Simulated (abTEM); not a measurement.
# Simulated microscope pictures of CdSiP₂ along [100]

CdSiP₂ in the tetragonal space group I4̄2d, with a = 5.728 Å and c = 10.557 Å. Multislice simulation (abTEM) with 100 keV electrons focused to a probe of 18 mrad half-angle, through 23 Å of crystal along [100], averaged over 2 snapshots of vibrating atoms. The potential is that of free atoms plus the change by bonding from a PBE density from GPAW (a 450 eV cutoff and 4 × 4 × 4 k-points). The annular bright-field detector collects from 9 to 18 mrad. Columns that are equal by symmetry are averaged. Symbols in the lower left quarter mark the atom columns.

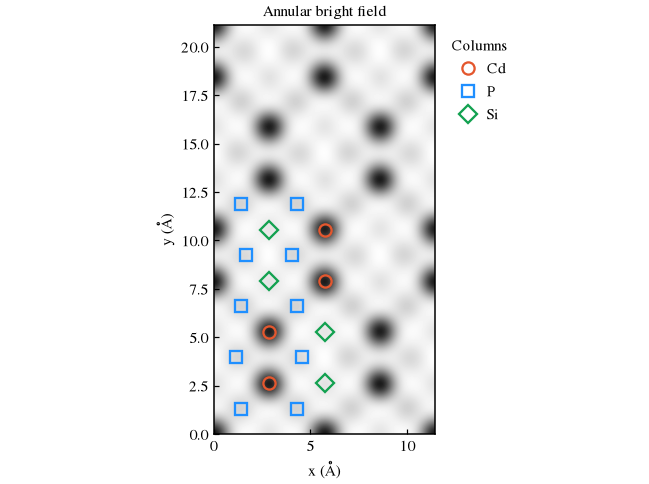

In the annular bright field atoms are dark: the Cd column lies about 30 % under the open gap, P (a) about 4 % and P (b) about 3 %. Si hardly shows in this way.

The run (abTEM, STEM image, CdSiP2) took 29 s on 1 thread of Intel Xeon at 2.60GHz (Ice Lake), shared host.
